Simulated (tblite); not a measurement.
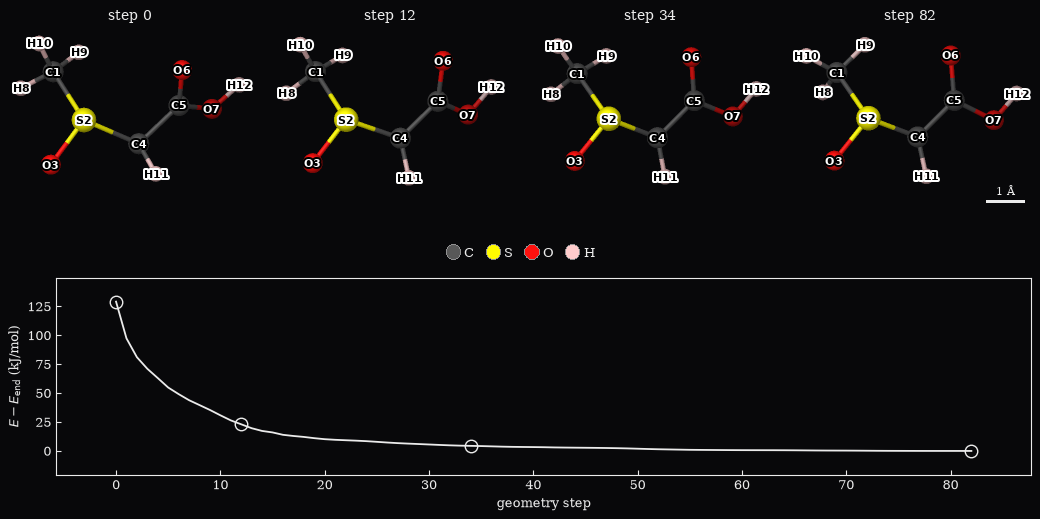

Frames of a relaxation of C3H5O3S (multiplicity 2), marked on the history of the run. Style: ball-and-stick. Shown at a tilt.

These are results of tblite 0.8.0, GFN2-xTB geometry optimisation, gas phase, not measurements. 

Question: Describe the path.

Answer: The largest move after the best rigid fit is that of O6, 0.87 Å. Largest moves by element: O 0.87 Å, H 0.67 Å, S 0.32 Å, C 0.21 Å. Some distances before and after: C1–S2 1.783 → 1.854 Å, C4–C5 1.494 → 1.425 Å, S2–O3 1.512 → 1.459 Å, C5–O7 1.397 → 1.350 Å. Bond angles that change, for instance: C5–O7–H12 124.6° → 109.5°, C5–C4–H11 106.1° → 120.2°, C1–S2–C4 113.7° → 100.1°. Among other motions, groups turn about C1–S2 by about 30°. After 82 geometry steps the energy has fallen by 129.1 kJ/mol. From step 0 to 12: H11 moves most (0.51 Å), energy −106.1 kJ/mol. From step 12 to 34: O6 moves most (0.41 Å), energy −18.7 kJ/mol. From step 34 to 82: H9 moves most (0.48 Å), energy −4.39 kJ/mol.

```
step  E − E(0), kJ/mol
   0              0.00
   1            -31.76
   2            -48.04
   3            -58.07
   4            -66.10
   5            -74.28
   6            -79.97
   7            -85.24
   8            -89.45
   9            -93.68
  10            -98.29
  14           -111.82
  18           -117.00
  21           -119.49
  25           -121.25
  29           -123.16
  33           -124.55
  37           -125.42
  40           -125.79
  44           -126.31
  48           -126.74
  52           -127.68
  55           -128.16
  59           -128.41
  63           -128.50
  67           -128.72
  71           -128.88
  74           -129.05
  78           -129.12
  82           -129.13
```

The GFN2-xTB geometry optimisation behind this (12 atoms in its input) took 0.45 s (wall time) on one thread of Arm Neoverse V1, with a peak memory of 0.18 GiB. The host was shared with other jobs, which can slow a run.
